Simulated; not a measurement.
# AlBH5Si with multiplicity 2: molecular dynamics, part 2 of 2

Purpose: to follow the molecule's vibrations and see whether its bonds hold. The start is relaxed first. Runs: 150 steps of 0.5 fs at constant energy, with velocities drawn for 1000 K; 150 steps of 0.5 fs under a Langevin thermostat at 400 K. SMILES of the start: B[SiH2][AlH].

UHF/cc-pVDZ.

**9. What the atoms did**

One step in 6; energies are changes from step 0:

| time (fs) | T (K) | potential energy change (meV/atom) |
| --- | --- | --- |
| 0.0 | 350 | 0.0 |
| 3.0 | 308 | 9.4 |
| 6.0 | 238 | 16.9 |
| 9.0 | 180 | 22.0 |
| 12.0 | 143 | 29.5 |
| 15.0 | 185 | 26.5 |
| 18.0 | 202 | 21.5 |
| 21.0 | 286 | 18.6 |
| 24.0 | 334 | 13.1 |
| 27.0 | 318 | 14.5 |
| 30.0 | 302 | 17.9 |
| 33.0 | 326 | 28.9 |
| 36.0 | 281 | 35.3 |
| 39.0 | 322 | 33.9 |
| 42.0 | 355 | 30.1 |
| 45.0 | 291 | 28.4 |
| 48.0 | 335 | 23.6 |
| 51.0 | 271 | 31.2 |
| 54.0 | 244 | 33.3 |
| 57.0 | 173 | 41.3 |
| 60.0 | 221 | 40.3 |
| 63.0 | 158 | 44.2 |
| 66.0 | 210 | 33.9 |
| 69.0 | 271 | 30.3 |
| 72.0 | 299 | 25.4 |
| 75.0 | 256 | 21.1 |

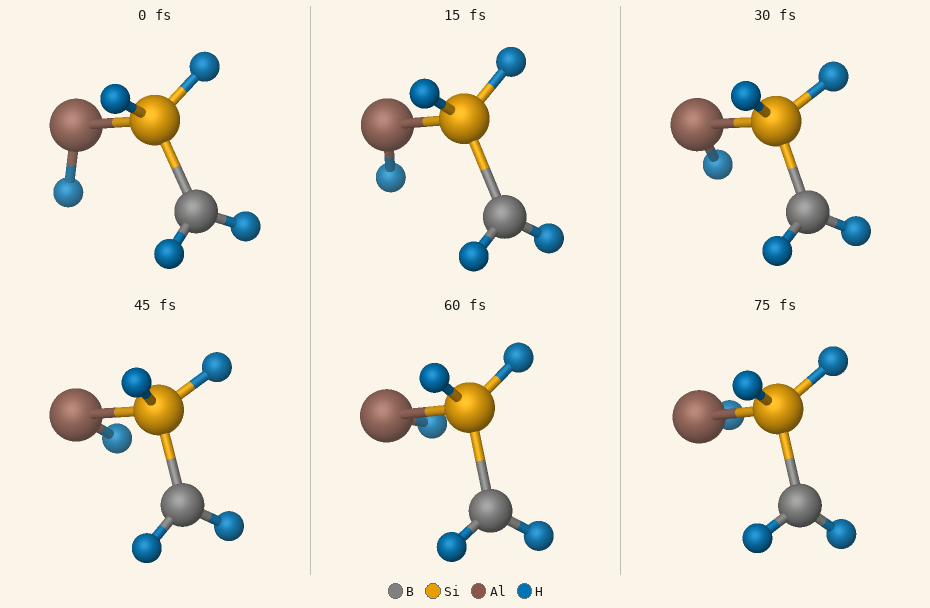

The system at six times, viewed from a free direction. Sticks join atoms within a bonding distance in each frame.

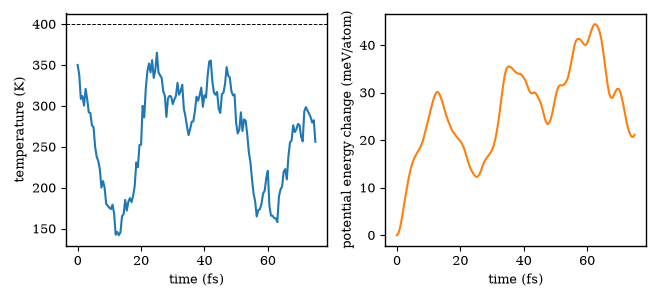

Traces against time; each panel has its own scale. The dashed line is the set temperature.

**10. Positions and forces**

Positions (Å) and forces (eV/Å):

```xyz
8
time_fs=9.5 T=178 dE=0.1868
B    -1.180    0.379   -0.863    1.282   -0.239    0.666
Si    0.631    0.662    0.234   -0.444    0.628   -0.616
Al    1.244   -1.539    1.157    0.273   -0.375    0.231
H    -2.241    0.320   -0.293    0.142    0.189   -0.221
H    -1.047   -0.013   -2.001   -0.245    0.237    0.192
H     0.616    1.584    1.436   -0.276   -0.209   -0.267
H     1.854    1.142   -0.547   -0.622   -0.230    0.067
H     0.277   -2.801    1.307   -0.112   -0.001   -0.052
8
time_fs=19.0 T=225 dE=0.1646
B    -1.139    0.327   -0.846    0.507   -0.048   -0.023
Si    0.634    0.664    0.251   -1.814   -0.496   -0.498
Al    1.250   -1.517    1.157    0.263   -0.783    0.336
H    -2.255    0.281   -0.384    0.325    0.145    0.157
H    -1.064   -0.016   -2.017    0.147    0.186    0.436
H     0.485    1.466    1.484   -0.048    0.364    0.123
H     1.731    1.134   -0.567    0.604    0.445   -0.427
H     0.226   -2.693    1.576    0.015    0.187   -0.103
8
time_fs=28.0 T=286 dE=0.1275
B    -1.029    0.266   -0.785    0.062    0.217   -0.940
Si    0.601    0.652    0.252    0.434    0.902    0.242
Al    1.267   -1.523    1.168    0.442   -0.405    0.203
H    -2.110    0.322   -0.339   -0.674   -0.114    0.377
H    -0.918   -0.022   -1.945   -0.061   -0.172   -0.047
H     0.249    1.500    1.469    0.354   -0.140   -0.399
H     1.683    1.299   -0.615   -0.413   -0.235    0.550
H     0.173   -2.511    1.765   -0.143   -0.052    0.013
8
time_fs=37.5 T=311 dE=0.2744
B    -0.943    0.221   -0.776   -1.035   -0.593   -0.626
Si    0.590    0.669    0.258    1.117    0.550    0.912
Al    1.294   -1.552    1.193   -0.465   -0.259    0.422
H    -1.987    0.218   -0.221   -0.577   -0.050   -0.092
H    -0.814   -0.207   -1.869   -0.257   -0.116   -0.576
H     0.166    1.542    1.366    0.052    0.180    0.555
H     1.581    1.429   -0.502    0.636    0.096   -0.277
H     0.066   -2.308    2.011    0.529    0.193   -0.317
8
time_fs=47.0 T=347 dE=0.1911
B    -0.932    0.144   -0.843   -1.097   -0.729   -0.015
Si    0.620    0.712    0.284    0.075   -0.141    0.210
Al    1.307   -1.587    1.219    0.088    0.668   -0.277
H    -2.047    0.093   -0.329    0.508    0.144   -0.324
H    -0.848   -0.410   -1.932    0.161    0.468    0.387
H     0.233    1.538    1.480    0.002   -0.114   -0.146
H     1.589    1.490   -0.501    0.467    0.092   -0.128
H     0.109   -2.028    2.139   -0.204   -0.388    0.292
8
time_fs=56.0 T=183 dE=0.3188
B    -0.966    0.053   -0.871    0.177    0.525    0.013
Si    0.640    0.737    0.292    0.473   -0.799   -0.573
Al    1.300   -1.619    1.233   -0.643    0.605    0.278
H    -2.102    0.072   -0.437    0.438   -0.107   -0.068
H    -0.799   -0.458   -1.980    0.089    0.317    0.737
H     0.391    1.501    1.574   -0.151   -0.046   -0.509
H     1.823    1.371   -0.467   -0.820   -0.278    0.375
H     0.117   -1.946    2.334    0.437   -0.216   -0.253
8
time_fs=65.5 T=223 dE=0.2923
B    -0.957    0.041   -0.865    1.179    0.859    0.427
Si    0.658    0.720    0.285   -0.081   -1.783   -1.199
Al    1.274   -1.637    1.252   -0.118    0.554   -0.109
H    -2.106    0.010   -0.582   -0.244    0.004    0.343
H    -0.621   -0.457   -1.887    0.050   -0.223   -0.385
H     0.459    1.476    1.483   -0.370    0.840    0.914
H     1.866    1.259   -0.434   -0.423   -0.056   -0.058
H     0.299   -2.013    2.466    0.007   -0.194    0.067
8
time_fs=75.0 T=256 dE=0.1688
B    -0.880    0.092   -0.857    0.159   -0.381    0.225
Si    0.651    0.670    0.277   -0.632   -0.095    1.010
Al    1.236   -1.639    1.256    0.075    0.104    0.079
H    -1.998   -0.052   -0.499   -0.440    0.182    0.110
H    -0.561   -0.444   -1.867   -0.021    0.001   -0.524
H     0.367    1.584    1.450    0.017   -0.170   -0.302
H     1.685    1.276   -0.536    0.784    0.212   -0.366
H     0.463   -2.175    2.578    0.059    0.146   -0.232
```

Reading of run 2. Against a set 400 K the second half averages 262 K with a spread of 56 K; 32 meV/atom has gone into potential energy, and a thermostat that acts over some 100 fs has not made it up in 75 fs. The bonding pattern survives the run.

**11. What came out**

What follows sums up all 2 parts.

| quantity | value |
| --- | --- |
| relaxation of the start | 10 moves, 1.041 eV lower |
| run 1: length | 150 steps of 0.5 fs |
| run 1: temperature, first and last step | 1000 and 364 K |
| run 1: temperature, second half | mean 471 K, from 249 to 672 K |
| run 1: potential energy, second half | +51 meV/atom from this run's first step |
| run 1: largest change of the total energy | 0.21 meV/atom |
| run 1: bonds formed or broken | 0 |
| run 2: length | 150 steps of 0.5 fs |
| run 2: temperature, first and last step | 350 and 256 K |
| run 2: temperature, second half | mean 262 K, from 158 to 355 K |
| run 2: potential energy, second half | +32 meV/atom from this run's first step |
| run 2: bonds formed or broken | 0 |

What this shows: Mean temperatures of the second halves: 471 K, 262 K. No bond formed or broke in any run. Averages from a run of 75 fs with 8 atoms are rough. The nuclei move classically, without zero-point motion, which matters most for hydrogen.

Time and hardware: 3 timed runs behind this (inputs of 8 atoms) took 27 s to 3.9 min of wall time each, on one thread of Intel Xeon 6975P-C (Granite Rapids). Launch command: `dft run input.yaml --threads 1 --pin off --max-ram 2048MiB --backend cpu --events-out ev --progress --plain --runs-dir out`. The hosts were shared with other jobs. The program was a development build.
